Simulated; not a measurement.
C$_{3}$H$_{9}$AlO···CH$_{4}$

```xyz
19

Al   -0.7202    0.1507   -0.4038
C     2.1914    0.7926    0.5189
C    -0.4940    1.4340   -1.8484
C    -1.5393    0.5445    1.3265
H     1.9505   -0.1460    0.0151
O    -0.3003   -1.4565   -0.7648
C    -0.3414   -2.6406   -0.0312
H     3.0492    0.6277    1.1703
H     2.4310    1.5537   -0.2219
H     1.3551    1.1315    1.1350
H    -1.4360    1.5847   -2.3869
H     0.2440    1.0916   -2.5780
H    -0.1818    2.4152   -1.4792
H    -2.6102    0.3126    1.3090
H    -1.4485    1.6012    1.5936
H    -1.1030   -0.0453    2.1380
H    -0.8988   -3.4084   -0.5796
H    -0.8195   -2.5184    0.9504
H     0.6718   -3.0249    0.1374
```

The product side of a reaction path; geometry: PBE0-D4/def2-TZVP.

The calculation used RKS PBE0-D4/def2-TZVPP.

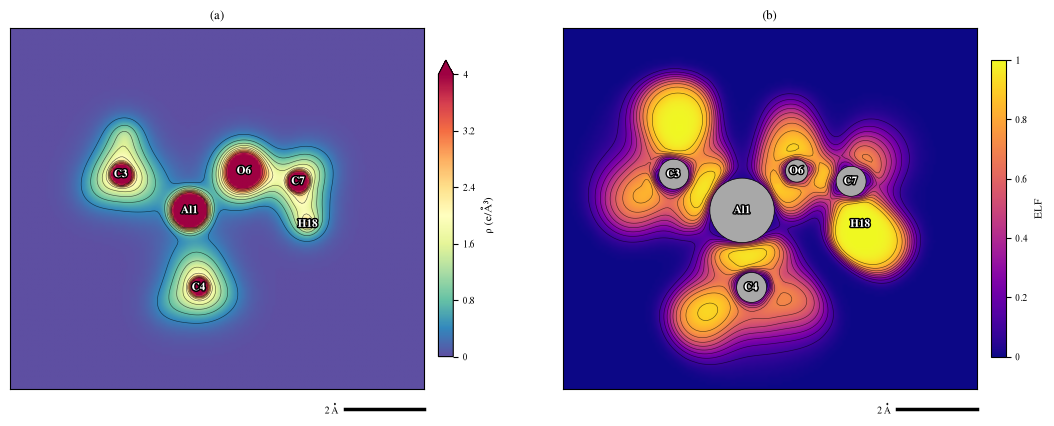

Figure 1. (a) total electron density; (b) ELF on the plane of atoms O6, C7 and H18. Grey discs cover the atomic cores in the ELF map.

Describe what can be read from this map.

Answer.
- Atoms in the plane: Al, C, O and H.
- C–O (1.39 Å): ρ is about 2.1 e/Å³ halfway, with its minimum of 1.8 e/Å³ about 0.5 Å from C; the ELF peaks at about 0.85 between the atoms, as expected for a polar covalent bond.
- Al–O (1.70 Å): ρ is about 0.87 e/Å³ halfway; the ELF peaks at about 0.90 in the valence shell of O, 0.6 Å from its nucleus, and is about 0.40 at the midpoint.
- C–Al (1.95 Å): ρ at the midpoint is about 0.73 e/Å³; the ELF peaks at about 0.95 between the atoms (a shared but strongly polarised pair).
- C–H (1.10 Å): ρ is about 2 e/Å³ halfway; the ELF climbs to about 1 towards the hydrogen, as it does in any bond to H (a covalent bond by its length).
- The ELF also peaks beside O6, away from the bonds: lone-pair regions.

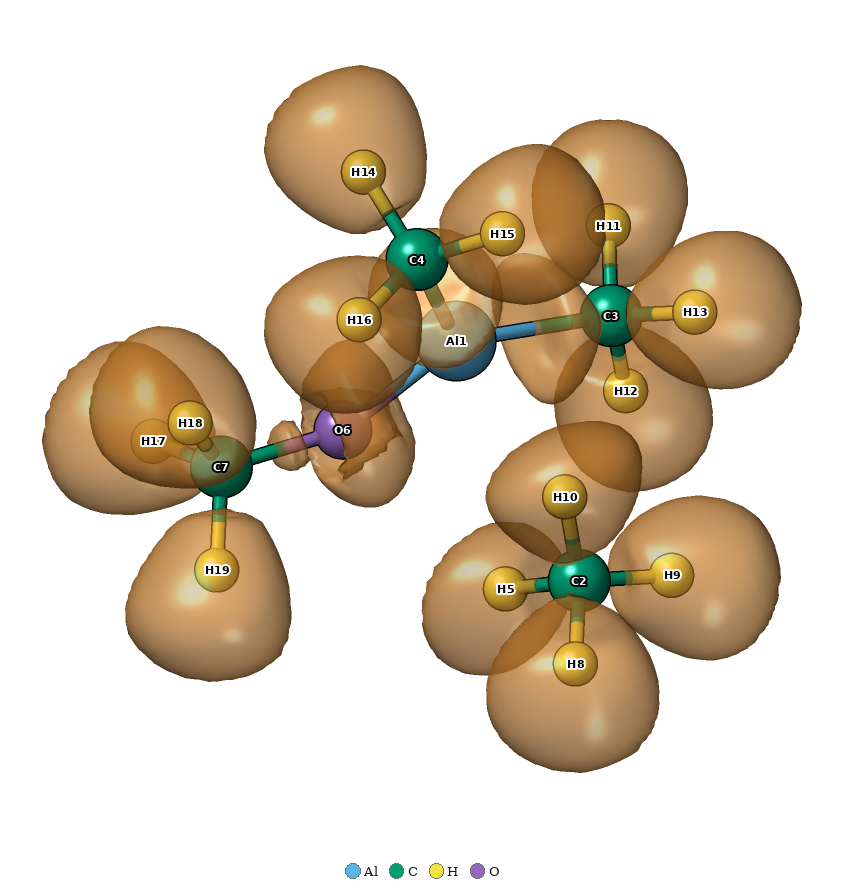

Figure 2. Isosurface of the ELF at 0.8 (orange), seen at a tilt. Core shells and regions of very low density are left out.

Identify the bonds, lone pairs and shells in this picture.

Answer. The surface consists of two regions between bonded Al–C atoms (shared pairs), one region between bonded C–O atoms (shared pairs), 13 regions around hydrogen nuclei and one region wrapped around O (its valence shell). Along the contacts the grid gives the following. C2···Al1 (3.12 Å): the ELF is about 0.05 at the midpoint.

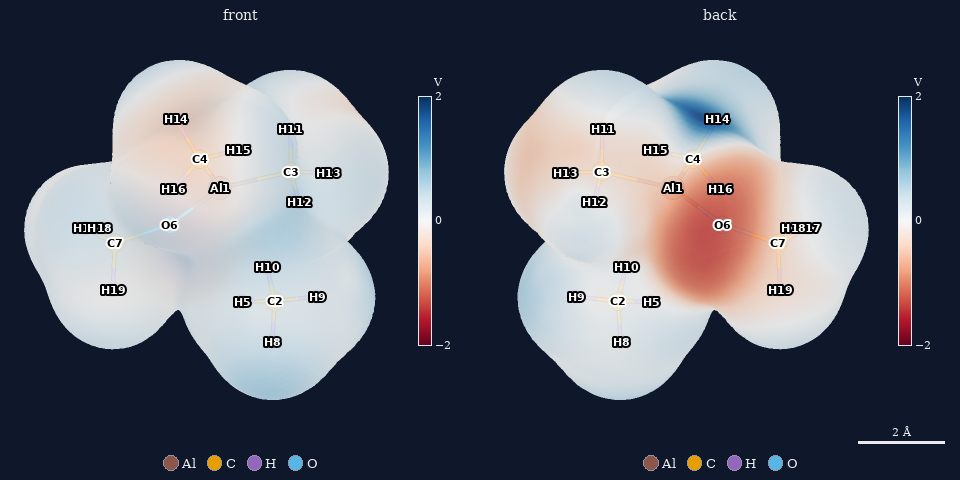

Figure 3. The molecular electrostatic potential painted on the density surface at 0.001 e/bohr³, seen from the front and from behind; red is negative and blue positive.

Which sites attract a positive test charge, and which a negative one?

Answer. A positive charge is drawn to the negative regions and a negative charge to the positive ones. The most negative region (about −1.3 V, or −30 kcal/mol for a unit charge) lies over O6, the most positive (about +1.6 V, or +37 kcal/mol for a unit charge) over Al1. O6 is a likely acceptor of a hydrogen bond.

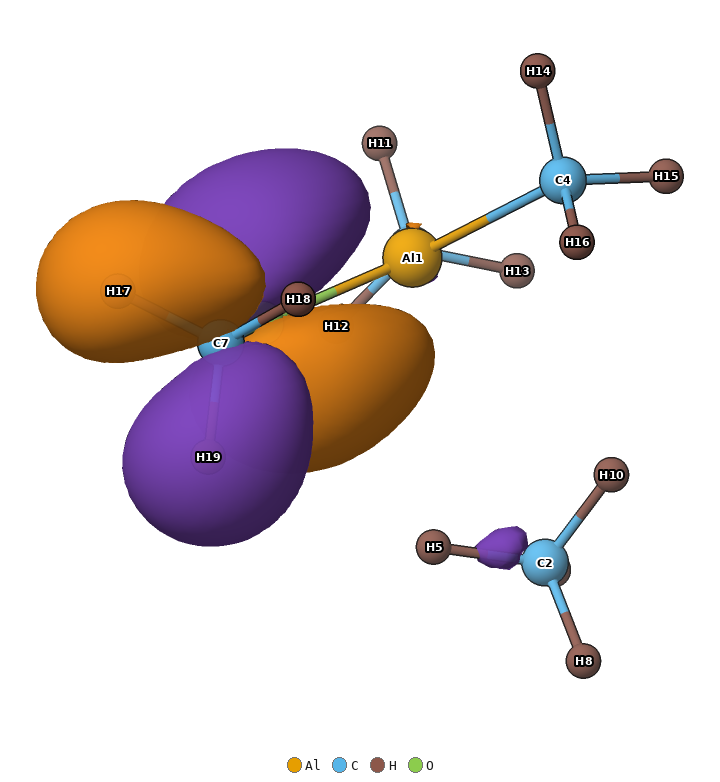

Figure 4. The HOMO−1 at ±0.1 Å⁻³ᐟ² (orange and purple are the two phases), seen at an oblique angle.

Describe this orbital and give its energy.

Answer. By Hirshfeld shares it lies mainly on O6 (about 60 %), C7 (about 15 %), H19 (about 10 %) and H17 (about 5 %). Its energy is −7.77 eV.

Run time: the PBE0-D4/def2-TZVPP run behind this (19 atoms in its input) took 2.2 s of wall time on one NVIDIA H100 GPU, with 4 threads of AMD EPYC 7R13. The command was `dft run in.yaml --threads 4 --pin off --events-out ev --progress --plain --max-ram 46080MiB --backend cuda --devices 0, --max-vram 37GiB`. The host and GPU were shared, and the program was a development build.
